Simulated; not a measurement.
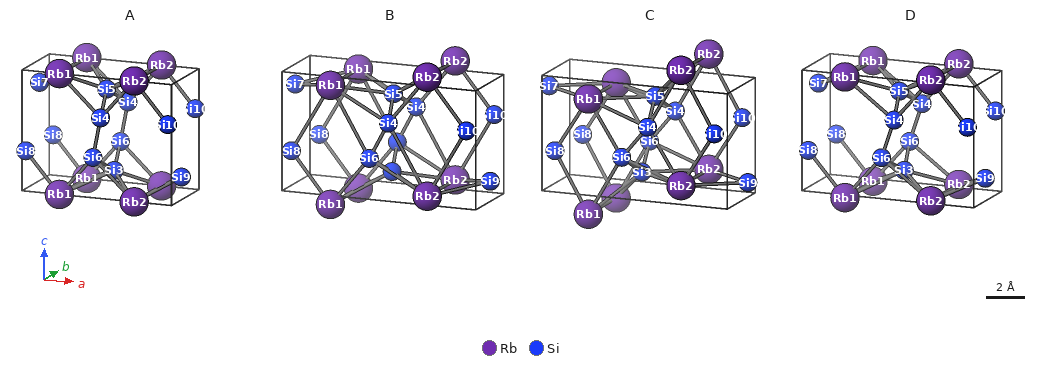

4 geometries from one relaxation of crystalline RbSi4 (a generated structure, set up in Pmma) (coarse preliminary run), in shuffled order. The picture is a ball-and-stick view of the cell of the calculation, seen slightly off an axis.

Theory: DFT PBE, scalar-relativistic, plane waves, PAW. Set-up: plane-wave cutoff 420 eV; k-point mesh 2 × 4 × 4; occupations gaussian; smearing width 0.1 eV; no spin polarisation; cell and atoms relaxed; force threshold 0.04 eV/Å; at most 70 steps.

### Put them in the order of the run, from the start to the converged end.

A, D, B, C. They are steps 0, 3, 6, 16, at +400 meV per atom, +117 meV per atom, +18.0 meV per atom relative to the last. Over 15 accepted moves (16 points after the start) the energy falls by 400 meV per atom. Largest force component: 1 eV/Å at the start, 0.037 eV/Å at the end. The pressure goes from 11.81 to 0.18 GPa. At 1 point the geometry stayed and the basis and grid were re-selected for the new cell (energy shift of 4.2 meV per atom at most each time). The largest moves relative to the cell, 1.05 Å, are those of Rb1 and Rb2. Rb1 goes along −c. By element the largest moves are Rb 1.05 Å, Si 0.66 Å. The volume changes by +20.0 %, with a 8.707 → 10.789 Å (+23.9 %), b 3.870 → 3.931 Å (+1.6 %), c 6.703 → 6.392 Å (−4.6 %). Among the contacts that change: Rb1–Si6 4.878 → 3.620 Å, Rb1–Si6 (another image) 2.970 → 3.865 Å, Rb1–Si5 2.970 → 3.655 Å, Rb1–Si3 3.277 → 3.696 Å. Bond angles that change, for instance: Rb2–Si8–Si10 121.9° → 70.1°, Rb1–Si8–Si10 149.9° → 170.5°, Rb1–Si8–Rb2 88.2° → 100.4°. The space group stays Pmma (No. 51).

Limits of the set-up: the k-point mesh is coarse for a cell with partly filled bands.

Time and hardware: the PBE cell relaxation behind this (10 atoms in its input) took 81 s of wall time on one thread of AMD EPYC 9R14 (Zen 4), with a peak memory of 0.57 GiB. Command: `dft run input.yaml --threads 1 --pin off --max-ram 2560MiB --backend cpu --events-out ev --progress --plain --runs-dir out`. The host was shared with other jobs. The program was a development build.
